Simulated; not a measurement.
## The honeycomb BP bilayer (AB) between two gates

How do the bands of the honeycomb BP bilayer (AB) follow a displacement field between two gates?

Method: plane-wave DFT, PBE-D3(BJ), built-in PAW.

## Step 1: The starting structure

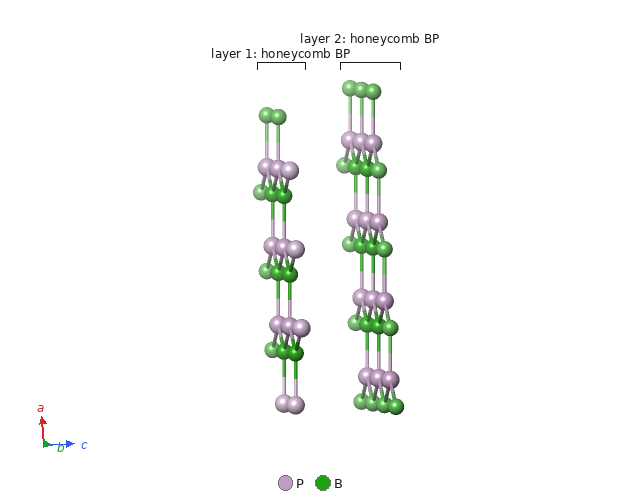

The cell as given, from the side, with the c axis across the page (phosphorus pink, boron green). 3×2×1 cells are drawn. Some periodic images of atoms are drawn too.

The cell holds 4 atoms: 2 P and 2 B. Its edges and angles: a = 3.210 Å, b = 3.210 Å, c = 37.400 Å, α = 90.0°, β = 90.0°, γ = 120.0°. Regions: layer 1: honeycomb BP, 2 atoms (1 P and 1 B); layer 2: honeycomb BP, 2 atoms (1 P and 1 B). Vacuum lies along c.

## Step 2: Relaxing the slab

The starting cell is a guess, so the in-plane lattice and the atoms are relaxed first, with the slab cut off from its images along the normal.

Contents of input.yaml:

```yaml
crystal:
  lattice:
    - [3.21, 0.0, 0.0]
    - [-1.605, 2.7799415461, 0.0]
    - [0.0, 0.0, 37.3999999994]
  atoms:
    - { symbol: P, position: [0.6666666667, 0.3333333333, 0.4572192513] }
    - { symbol: B, position: [0.3333333333, 0.6666666667, 0.4572192513] }
    - { symbol: P, position: [0.0, 0.0, 0.5427807487] }
    - { symbol: B, position: [0.6666666667, 0.3333333333, 0.5427807487] }
  periodic: [true, true, false]
kpoints:
  mp_grid: { grid: [12, 12, 1] }
hamiltonian:
  xc: pbe
  dispersion: d3bj
scf:
  occupations: { method: fermi_dirac, width: 0.05 }
  convergence: { dr2_threshold: 1.0e-09 }
relax:
  f_tol: 0.004
  max_steps: 90
  cell: {}
output:
  write_potential: true
  write_density: true
  volumetric_format: npy
```

Run with:

```bash
dft run input.yaml --threads 4 --pin off --max-ram 8192MiB --backend cpu --events-out ev --progress --plain --runs-dir out
```

Numbers of over 12 decimals in the logs are rounded to 6 here.

Log:

```text
Warning: relax.cell: scf.convergence.dr2_threshold = 1e-9 eV is looser than the 2.29568411292e-10 eV advised for a relaxation that steers and ends on the stress (1e-10 eV for each atom of the cell: 4, times the square of relax.cell.stress_2d_tol = 0.05 N/m over 13.2 Å (the atoms' height at the walk's start and 5 Å past either face), 3.788e-2 GPa, over a crystal's default 0.05). What an SCF threshold leaves in a stress goes as its square root, and in the free energy as the threshold itself, and one threshold admits the most on a small cell: [figures from the program's tests cut] Set scf.convergence.dr2_threshold to 2.29568411292e-10 eV or tighter. [rest of the remark cut]
Engine: dft, aarch64-unknown-linux-gnu
Pseudopotentials: kind: paw
Pseudopotential: P, paw, valence charge 5, recommended cutoff 420 eV (normal), P.paw
Pseudopotential: B, paw, valence charge 3, recommended cutoff 420 eV (normal), B.paw
Functional definition: PBE
  parameter kappa = 0.804
  parameter beta = 0.066725
  exchange = pbe_x(kappa = kappa, mu = beta*pi^2/3)
  correlation = pbe_c(beta = beta)
Crystal: 4 atoms, lattice volume = 333.743 Å³
Basis set: ecut = 420 eV, 6629 PW (Γ), exchange–correlation on 48×48×500 points (8 copies of the dense FFT grid, shifted against one another)
Bands: 12, of which v1, the nominal top of the filled ones, is band 8 counted from 1 (7 counted from 0)
Symmetry: 6 space group operations
Space group: P3m1 (ITA 156), of the structure as read, at distance tolerance 6.9e-5 Å
k-points: 19 of 144 (time reversal used)
Non-local potential: P, projectors of the file, l = 0: 2, l = 1: 2, l = 2: 2
Non-local potential: B, projectors of the file, l = 0: 2, l = 1: 2, l = 2: 1
PAW form: soft (Blöchl's): semilocal exchange-correlation on the pseudo side does not see the compensation charge
PAW one-centre angular grid: P, 110 points (default); XC on 64 Gauss nodes
PAW one-centre angular grid: B, 110 points (default); XC on 64 Gauss nodes
Initial density: superposition of atomic densities (neutral atoms: chi_scale 0, normalization atom), corrected by the library's trained network
Initial wavefunctions: pseudopotential atomic-orbital guess
Functional: x = pbe(κ = 0.804, μ = 0.219515), c = pbe(β = 0.066725)
SCF iter   1: F=—  HF=-1824.017666 eV  |F-HF|=—  |Δ(HF+E_count)|=         —  Δρ=1.45e-3  dr2=2.58e-2  ethr=1.77e-3  ⟨swp⟩=12.9  Hψ=2819  notcnv=0
preconditioner: auto → Resta (q_TF=auto, 1.644 Å⁻¹)  ε∞=1.7  [insulator: Δε(μ)=0.820 eV  Ē_g=9.795 eV  σ=0.050 eV  W_gap=1.00  n_scr=18 (ndim 8)  ℏωp=8.1 eV  f_vac=0.784  D(μ)=0.00/eV (n_scr^D=0)  ε∞_Penn≈1.7  vacuum switching on, ρ_ref=7.0e-3 e/Å³]
SCF iter   2: F=—  HF=-1824.015179 eV  |F-HF|=—  |Δ(HF+E_count)|=   2.49e-3  Δρ=7.63e-4  dr2=1.52e-2  ethr=1.61e-4  ⟨swp⟩=4.3  Hψ=737  notcnv=0
SCF iter   3: F=—  HF=-1824.013246 eV  |F-HF|=—  |Δ(HF+E_count)|=   1.93e-3  Δρ=3.90e-4  dr2=1.31e-3  ethr=9.50e-5  ⟨swp⟩=2.7  Hψ=397  notcnv=0
SCF iter   4: F=—  HF=-1824.013305 eV  |F-HF|=—  |Δ(HF+E_count)|=   5.90e-5  Δρ=1.83e-4  dr2=1.53e-4  ethr=8.17e-6  ⟨swp⟩=2.5  Hψ=361  notcnv=0
SCF iter   5: F=—  HF=-1824.013385 eV  |F-HF|=—  |Δ(HF+E_count)|=   7.92e-5  Δρ=6.28e-5  dr2=1.10e-5  ethr=9.54e-7  ⟨swp⟩=2.7  Hψ=440  notcnv=0
SCF iter   6: F=—  HF=-1824.013401 eV  |F-HF|=—  |Δ(HF+E_count)|=   1.65e-5  Δρ=1.62e-5  dr2=8.66e-7  ethr=6.90e-8  ⟨swp⟩=3.3  Hψ=484  notcnv=0
SCF iter   7: F=—  HF=-1824.013371 eV  |F-HF|=—  |Δ(HF+E_count)|=   3.03e-5  Δρ=5.35e-6  dr2=7.08e-8  ethr=5.41e-9  ⟨swp⟩=3.1  Hψ=452  notcnv=0
SCF iter   8: F=—  HF=-1824.013371 eV  |F-HF|=—  |Δ(HF+E_count)|=   3.88e-7  Δρ=7.76e-7  dr2=2.88e-9  ethr=4.42e-10  ⟨swp⟩=2.8  Hψ=440  notcnv=0
SCF iter   9: F=-1824.013371 eV  HF=-1824.013371 eV  |F-HF|=2.13e-9  |Δ(HF+E_count)|=   2.63e-8  Δρ=2.08e-7  dr2=1.34e-10  ethr=6.25e-12  ⟨swp⟩=12.1  Hψ=1902  notcnv=0
SCF 1 converged in 9 iterations: F = -1824.013371 eV  dr2 = 1.34e-10
  greatest PAW one-centre occupation: 0.778 electrons in one spin orbital (limit 2), on the P atom at site 0 (counted from 0), in its partial waves of l = 0
relax step   1: F+E_penalty+E_count = -1824.01337117 eV  Δ(F+E_penalty+E_count) = +0.000e0 eV  max|allowed force component| = 2.490e-1 eV/Å  Δτ_max = 0.0000 Å  P = -0.974 N/m  Ω = 333.743 Å³  fix = [c, alpha, beta]  reactions: c -0.000 N/m  (9 SCF iters, accepted)
Crystal: 4 atoms, lattice volume = 332.936 Å³
Basis set: ecut = 420 eV, 6605 PW (Γ), exchange–correlation on 48×48×500 points (8 copies of the dense FFT grid, shifted against one another)
Initial density: handed on by an earlier stage of this run
Initial wavefunctions: those handed on with the density
iter 1 solved again at ethr=3.00e-3 eV; its pass at ethr=3.10e-3 eV (dr2=4.81e-1 eV) is discarded
SCF iter   1: F=—  HF=-1824.156108 eV  |F-HF|=—  |Δ(HF+E_count)|=         —  Δρ=1.07e-2  dr2=4.86e-1  ethr=3.00e-3  ⟨swp⟩=1.0  Hψ=2863  notcnv=0
preconditioner: auto → Resta (q_TF=auto, 1.645 Å⁻¹)  ε∞=1.7  [insulator: Δε(μ)=0.667 eV  Ē_g=9.812 eV  σ=0.050 eV  W_gap=1.00  n_scr=18 (ndim 8)  ℏωp=8.1 eV  f_vac=0.771  D(μ)=0.00/eV (n_scr^D=0)  ε∞_Penn≈1.7  vacuum switching on, ρ_ref=7.0e-3 e/Å³]
SCF iter   2: F=—  HF=-1824.064643 eV  |F-HF|=—  |Δ(HF+E_count)|=   9.15e-2  Δρ=4.16e-3  dr2=8.46e-2  ethr=3.00e-3  ⟨swp⟩=3.8  Hψ=542  notcnv=0
SCF iter   3: F=—  HF=-1824.051942 eV  |F-HF|=—  |Δ(HF+E_count)|=   1.27e-2  Δρ=2.36e-3  dr2=1.10e-2  ethr=5.29e-4  ⟨swp⟩=3.4  Hψ=480  notcnv=0
SCF iter   4: F=—  HF=-1824.051991 eV  |F-HF|=—  |Δ(HF+E_count)|=   4.89e-5  Δρ=7.93e-4  dr2=2.23e-3  ethr=6.85e-5  ⟨swp⟩=2.7  Hψ=471  notcnv=0
SCF iter   5: F=—  HF=-1824.051895 eV  |F-HF|=—  |Δ(HF+E_count)|=   9.59e-5  Δρ=2.03e-4  dr2=1.23e-4  ethr=1.39e-5  ⟨swp⟩=2.6  Hψ=453  notcnv=0
SCF iter   6: F=—  HF=-1824.051937 eV  |F-HF|=—  |Δ(HF+E_count)|=   4.24e-5  Δρ=5.07e-5  dr2=7.89e-6  ethr=7.70e-7  ⟨swp⟩=2.7  Hψ=473  notcnv=0
SCF iter   7: F=—  HF=-1824.051937 eV  |F-HF|=—  |Δ(HF+E_count)|=   1.95e-7  Δρ=1.36e-5  dr2=4.05e-7  ethr=4.93e-8  ⟨swp⟩=3.0  Hψ=453  notcnv=0
SCF iter   8: F=—  HF=-1824.051898 eV  |F-HF|=—  |Δ(HF+E_count)|=   3.98e-5  Δρ=2.76e-6  dr2=3.95e-8  ethr=2.53e-9  ⟨swp⟩=2.6  Hψ=410  notcnv=0
SCF iter   9: F=—  HF=-1824.051898 eV  |F-HF|=—  |Δ(HF+E_count)|=   1.78e-8  Δρ=5.90e-7  dr2=1.27e-9  ethr=2.47e-10  ⟨swp⟩=3.2  Hψ=512  notcnv=0
SCF iter  10: F=-1824.051898 eV  HF=-1824.051898 eV  |F-HF|=2.16e-10  |Δ(HF+E_count)|=   2.29e-9  Δρ=2.92e-7  dr2=4.06e-10  ethr=6.25e-12  ⟨swp⟩=11.1  Hψ=1750  notcnv=0
SCF 2 converged in 10 iterations: F = -1824.051898 eV  dr2 = 4.06e-10
[...]
Crystal: 4 atoms, lattice volume = 331.112 Å³
Basis set: ecut = 420 eV, 6557 PW (Γ), exchange–correlation on 48×48×500 points (8 copies of the dense FFT grid, shifted against one another)
iter 1 solved again at ethr=1.12e-5 eV; its pass at ethr=3.10e-3 eV (dr2=1.79e-3 eV) is discarded
SCF iter   1: F=—  HF=-1824.052820 eV  |F-HF|=—  |Δ(HF+E_count)|=         —  Δρ=6.37e-4  dr2=1.96e-3  ethr=1.12e-5  ⟨swp⟩=4.1  Hψ=2576  notcnv=0
preconditioner: auto → Resta (q_TF=auto, 1.647 Å⁻¹)  ε∞=1.7  [insulator: Δε(μ)=0.712 eV  Ē_g=9.837 eV  σ=0.050 eV  W_gap=1.00  n_scr=18 (ndim 8)  ℏωp=8.2 eV  f_vac=0.775  D(μ)=0.00/eV (n_scr^D=0)  ε∞_Penn≈1.7  vacuum switching on, ρ_ref=7.0e-3 e/Å³]
SCF iter   2: F=—  HF=-1824.052246 eV  |F-HF|=—  |Δ(HF+E_count)|=   5.74e-4  Δρ=1.90e-4  dr2=1.71e-4  ethr=1.12e-5  ⟨swp⟩=2.9  Hψ=425  notcnv=0
SCF iter   3: F=—  HF=-1824.052201 eV  |F-HF|=—  |Δ(HF+E_count)|=   4.50e-5  Δρ=8.67e-5  dr2=2.79e-5  ethr=1.07e-6  ⟨swp⟩=2.8  Hψ=419  notcnv=0
SCF iter   4: F=—  HF=-1824.052196 eV  |F-HF|=—  |Δ(HF+E_count)|=   5.05e-6  Δρ=2.20e-5  dr2=7.58e-6  ethr=1.74e-7  ⟨swp⟩=2.9  Hψ=418  notcnv=0
SCF iter   5: F=—  HF=-1824.052198 eV  |F-HF|=—  |Δ(HF+E_count)|=   1.86e-6  Δρ=1.10e-5  dr2=4.52e-7  ethr=4.74e-8  ⟨swp⟩=2.6  Hψ=352  notcnv=0
SCF iter   6: F=—  HF=-1824.052156 eV  |F-HF|=—  |Δ(HF+E_count)|=   4.25e-5  Δρ=4.69e-6  dr2=6.18e-8  ethr=2.83e-9  ⟨swp⟩=3.5  Hψ=435  notcnv=0
SCF iter   7: F=—  HF=-1824.052156 eV  |F-HF|=—  |Δ(HF+E_count)|=   3.35e-8  Δρ=7.35e-7  dr2=1.54e-9  ethr=3.86e-10  ⟨swp⟩=2.8  Hψ=428  notcnv=0
SCF iter   8: F=-1824.052156 eV  HF=-1824.052156 eV  |F-HF|=1.16e-10  |Δ(HF+E_count)|=   1.76e-9  Δρ=2.20e-7  dr2=2.21e-10  ethr=6.25e-12  ⟨swp⟩=11.5  Hψ=1821  notcnv=0
SCF 3 converged in 8 iterations: F = -1824.052156 eV  dr2 = 2.21e-10
relax step   3: F+E_penalty+E_count = -1824.05215562 eV  Δ(F+E_penalty+E_count) = -2.579e-4 eV  max|allowed force component| = 3.204e-2 eV/Å  Δτ_max = 0.0084 Å  P = +0.600 N/m  Ω = 331.112 Å³  energy of the carried Pulay correction = +3.058e-4 eV  fix = [c, alpha, beta]  reactions: c +0.000 N/m  (8 SCF iters, accepted)
[...]
relax step   4: F+E_penalty+E_count = -1824.05274201 eV  Δ(F+E_penalty+E_count) = -5.864e-4 eV  max|allowed force component| = 1.130e-2 eV/Å  Δτ_max = 0.0046 Å  P = +0.022 N/m  Ω = 332.122 Å³  energy of the carried Pulay correction = +1.881e-4 eV  fix = [c, alpha, beta]  reactions: c +0.000 N/m  (7 SCF iters, accepted)
[...]
relax step   5: F+E_penalty+E_count = -1824.05276414 eV  Δ(F+E_penalty+E_count) = -2.213e-5 eV  max|allowed force component| = 4.514e-4 eV/Å  Δτ_max = 0.0028 Å  P = -0.004 N/m  Ω = 332.165 Å³  energy of the carried Pulay correction = +1.831e-4 eV  fix = [c, alpha, beta]  reactions: c -0.000 N/m  (6 SCF iters, accepted)
Initial wavefunctions: pseudopotential atomic-orbital guess (no wavefunctions were taken with the density)
iter 1 solved again at ethr=1.00e-6 eV; its pass at ethr=3.10e-3 eV (dr2=1.61e-4 eV) is discarded
SCF iter   1: F=—  HF=-1824.052619 eV  |F-HF|=—  |Δ(HF+E_count)|=         —  Δρ=4.35e-6  dr2=9.63e-9  ethr=1.00e-6  ⟨swp⟩=5.4  Hψ=3886  notcnv=0
eigensolver tolerance schedule: the retry pair's looser diagonalisation over-reported the residual by 16682.82 of it (diagonalisation noise at an unbounded share of the residual, at the tolerance the schedule requests for it); recorded, not acted on — ethr = c·dr2/N_el stays at c = 1.0e-1
preconditioner: auto → Resta (q_TF=auto, 1.646 Å⁻¹)  ε∞=1.7  [insulator: Δε(μ)=0.742 eV  Ē_g=9.812 eV  σ=0.050 eV  W_gap=1.00  n_scr=18 (ndim 8)  ℏωp=8.1 eV  f_vac=0.775  D(μ)=0.00/eV (n_scr^D=0)  ε∞_Penn≈1.7  vacuum switching on, ρ_ref=7.0e-3 e/Å³]
SCF iter   2: F=—  HF=-1824.052578 eV  |F-HF|=—  |Δ(HF+E_count)|=   4.08e-5  Δρ=2.43e-6  dr2=4.84e-9  ethr=6.02e-11  ⟨swp⟩=5.6  Hψ=840  notcnv=0
SCF iter   3: F=-1824.052578 eV  HF=-1824.052578 eV  |F-HF|=4.13e-9  |Δ(HF+E_count)|=   7.41e-9  Δρ=1.33e-6  dr2=6.73e-10  ethr=6.25e-12  ⟨swp⟩=13.1  Hψ=2257  notcnv=0
SCF 6 converged in 3 iterations: F = -1824.052578 eV  dr2 = 6.73e-10
relax step   6: F+E_penalty+E_count = -1824.05257799 eV  Δ(F+E_penalty+E_count) = +1.861e-4 eV  max|allowed force component| = 4.546e-4 eV/Å  Δτ_max = 0.0000 Å  P = -0.008 N/m  Ω = 332.165 Å³  fix = [c, alpha, beta]  reactions: c -0.000 N/m  stress off target by 7.83e-3 N/m on what of the cell is left free  SCF on the basis re-selected at this cell (its energy is not comparable with the rows above)  (3 SCF iters)
basis re-selected at this cell: Δ(F+E_penalty+E_count) = +1.861e-4 eV, ΔP = -0.004 N/m vs the last step (what re-selecting the basis moved, of the pressure what is left beyond the Pulay correction that the steps carried, after the strain that the cell walked since its last selection, with what the two solves' SCF thresholds leave and, on support functions, any second-order correction that the steps lacked; it is no m [...]
WARN: The output density's exchange-correlation potential varies sharply where the density is thin. Do not read a vacuum level from v_tot or v_xc, or from such a field of the output density. On a cell that repeats whose density bears no net charge and no dipole along the vacuum's axis use v_es (v_loc + v_h of the components); under efield.dipole_correction with no amplitude use v_es + v_field, which holds any externa [...]
SCF converged after 3 iterations
Free energy (F): -1824.052578 eV
Harris-Foulkes:  -1824.052578 eV  (|F-HF|=4.13e-9)
Internal energy: -1824.052563 eV  (E = F + TS)
E sigma→0 (E₀):  -1824.052570 eV
Entropy (-TS):   -0.000015 eV (-0.004 meV/atom)
Fermi energy:    -4.757021 eV
--- Per-component energies (eV) ---
  E_band       = -179.148707
  E_kinetic    = 238.033912
  E_local      = -19108.265508  (includes V_loc(G=0)·N_el)
  E_nonlocal   = 92.050172
  E_hartree    = 9408.110355
  E_xc         = -186.490273
  E_vxc        = -196.500922  (∫ρ·V_xc dr)
  E_paw        = -1296.231879  (= ΣΔE_a)
  E_vpaw       = -20.686955  (= ΣTr[D̂ρ^β])
  E_aug_tail   = 0.000001  (compensation charges beyond the density's cutoff)
  E_ewald      = 9029.462407
  E_disp       = -0.721750  (pairwise vdW)
  E_smearing   = -0.000015  (= −TS)
  E_closure    = -0.000000  (closes the sum)
  Σ components = -1824.052578   (vs F -1824.052578, Δ=0.00e0)
--- Forces (eV/Å), atoms counted from 1 ---
  atom   1  P     -0.00000000     0.00000000     0.00014138
  atom   2  B      0.00000000     0.00000000     0.00007032
  atom   3  P      0.00000000     0.00000000    -0.00045437
  atom   4  B      0.00000000     0.00000000     0.00024377
  max |Σ_I F_I| component: 1.10e-6 eV/Å
--- 2D stress c σ (N/m, compression-positive) ---
       -0.007834      -0.000000      -0.000000
       -0.000000      -0.007834      -0.000000
       -0.000000      -0.000000      -0.000000
  P = ½ c Tr σ = -0.0078 N/m
--- Band table (eV; the first three rows and the last of 19) ---
  k-point 0: bands = [... 4 lower, -6.8845, -6.8845, -6.7259, -6.7259, -1.3262, -0.6075, -0.5656, -0.5656]
  k-point 1: bands = [... 4 lower, -7.4262, -7.2588, -7.0932, -6.9292, -1.2160, -0.7931, -0.5855, -0.4355]
  k-point 2: bands = [... 4 lower, -8.5178, -8.1566, -7.5735, -7.4005, -1.2771, -1.0651, -0.7044, -0.0619]
  k-point 18: bands = [... 4 lower, -11.5404, -11.3804, -5.5191, -5.1303, -4.3886, -3.9148, 1.0138, 1.3715]
  the weakly bound empty levels are not read free of the cell's end (no_gap_told)
--- Relaxed structure (5 steps of the walk, 5 accepted, 1 SCFs on fresh bases) ---
  F+E_penalty+E_count = -1824.05257799 eV   max|allowed force component| = 4.546e-4 eV/Å   (the final SCF, on the basis selected at the relaxed cell)
  cell:  # Å, volume = 332.1654 Å³
    - [3.202404, 0.0, 0]
    - [-1.601202, 2.773363, 0]
    - [0, 0, 37.3999999994]
  atoms:
    - { symbol: P, position: [0.666667, 0.333333, 0.452894] }
    - { symbol: B, position: [0.333333, 0.666667, 0.452346] }
    - { symbol: P, position: [2.4500609158578062e-17, -9.251858538489118e-17, 0.547570] }
    - { symbol: B, position: [0.666667, 0.333333, 0.547190] }
```

Wall time 11 s (4 threads of Arm Neoverse V2, shared host); peak memory 0.57 GiB; 42 s of CPU time.

The steps of the relaxation:

```
step  energy less that of the first step (eV)  largest force component (eV/Å)  volume (Å³)
   1                                   0.0000                          0.2490       333.74
   2                                  -0.0385                          0.0500       332.94
   3                                  -0.0388                          0.0320       331.11
   4                                  -0.0394                          0.0113       332.12
   5                                  -0.0394                          0.0005       332.17
  6*                                  -0.0392                          0.0005       332.17
```

Relaxation steps marked * repeat the geometry before them on a plane-wave basis chosen anew for their cell, so energy and pressure can jump there.

Forces are held to the 6 operations that the run works with; a distortion that breaks them can't arise in this run.

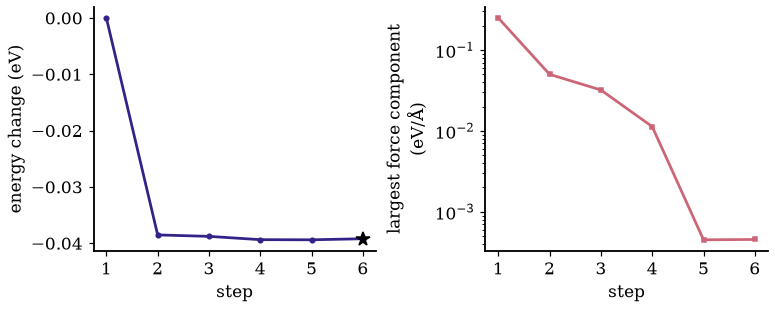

Energy and largest force along the relaxation. Stars mark steps on a basis chosen anew.

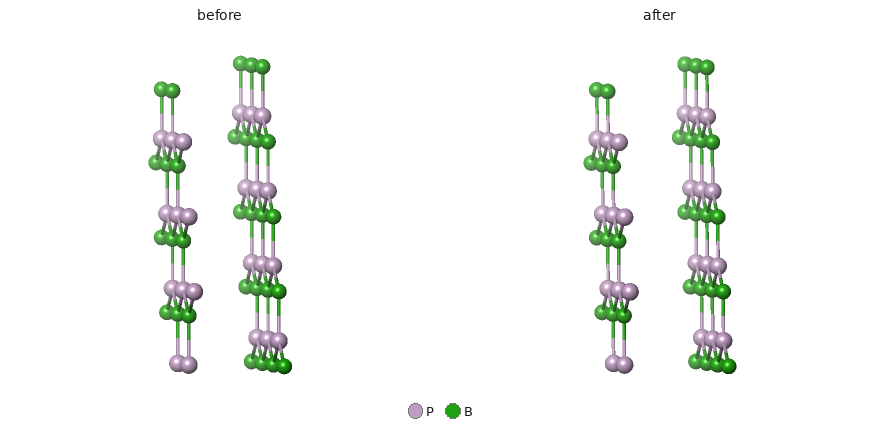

Before and after, at one scale.

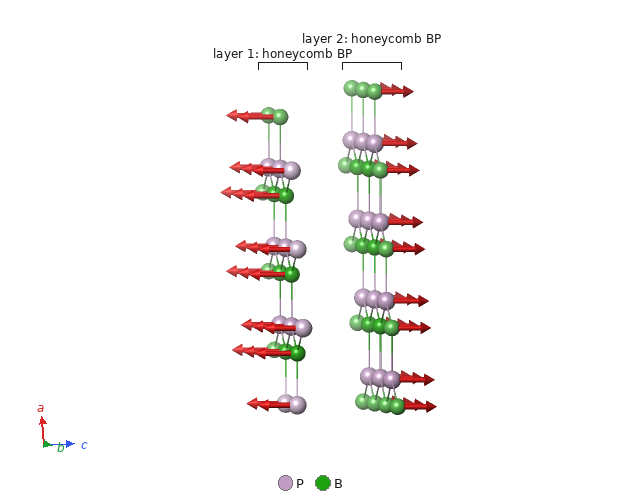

Displacements in the relaxation, exaggerated, measured against the changing cell; the longest in the cell stands for 0.18 Å. 3×2×1 cells are drawn. Some periodic images of atoms are drawn too.

```
cell as run  before  after  change
      a (Å)   3.210  3.202  -0.2 %
      b (Å)   3.210  3.202  -0.2 %
```

The atoms that moved most (Å, along periodic axes as changes of fractional coordinates times the final cell, across vacuum about the mean position):

```
atom     dx     dy      dz  length
  B2  0.000  0.000  -0.182   0.182
  P3  0.000  0.000   0.179   0.179
  B4  0.000  0.000   0.165   0.165
  P1  0.000  0.000  -0.162   0.162
```

Final coordinates:

```cif
data_structure
_symmetry_space_group_name_H-M 'P 1'
_symmetry_Int_Tables_number 1
_cell_length_a 3.2024
_cell_length_b 3.2024
_cell_length_c 37.4000
_cell_angle_alpha 90.000
_cell_angle_beta 90.000
_cell_angle_gamma 120.000
_cell_volume 332.17
loop_
_atom_site_label
_atom_site_type_symbol
_atom_site_fract_x
_atom_site_fract_y
_atom_site_fract_z
_atom_site_occupancy
P1 P 0.66667 0.33333 0.45289 1
B2 B 0.33333 0.66667 0.45235 1
P3 P 0.00000 0.00000 0.54757 1
B4 B 0.66667 0.33333 0.54719 1
```

The lattice constant a goes from 3.210 to 3.202 Å.

(Continued in part 2 of 3.)

[Logs are printed without paths, hosts, clocks, repeated set-up lines and the standing remarks that a program may print on its own settings, such as how far it seeks lower states.]

[Hosts, paths, dates, database ids (printed as entryN), source tags and the programs' standing remarks are cut or masked in the printed files.]

[Maps of the electrostatic potential energy from the program leave out the sawtooth potential of an applied field or a dipole correction, so their vacuum need not be flat; planar profiles and work functions include it.]
